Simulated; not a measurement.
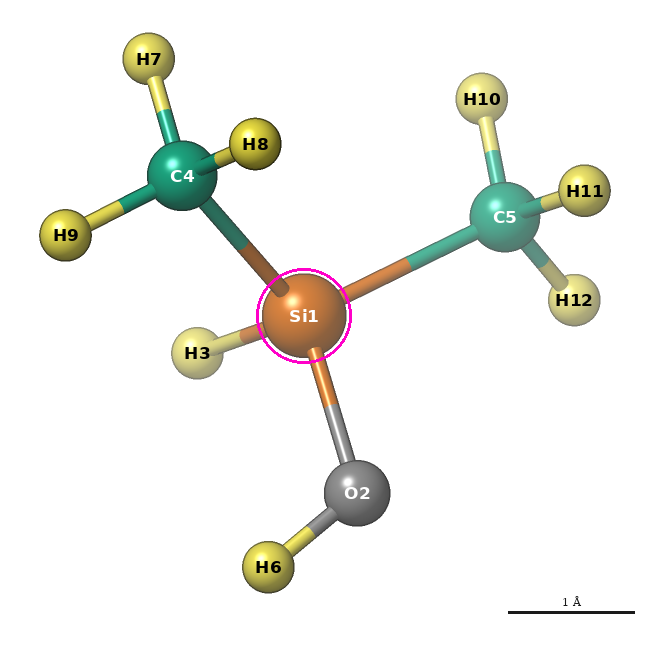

Orthographic view. Atoms fade into the background with distance from the viewer. The geometry was computed by an optimisation with PBE0-D4/def2-TZVP.

Which atoms are bonded to the circled atom?

The circled atom is Si1; it is bonded to O2, H3, C4, C5.

Of Si1 and C4, which is nearer the viewer?

C4; the bond to Si1 points away from the viewer, so it looks shorter than its 1.87 Å.

Which two atoms are farthest apart in space?

H9 and H12, 4.88 Å.

Which atom is nearest the viewer?

H8, 1.7 Å in front of the mean position.

The PBE0-D4/def2-TZVP run behind this (12 atoms in its input) took 33 s of wall time on 4 threads of Arm Neoverse V1. The host was shared with other jobs. The program was a development build.
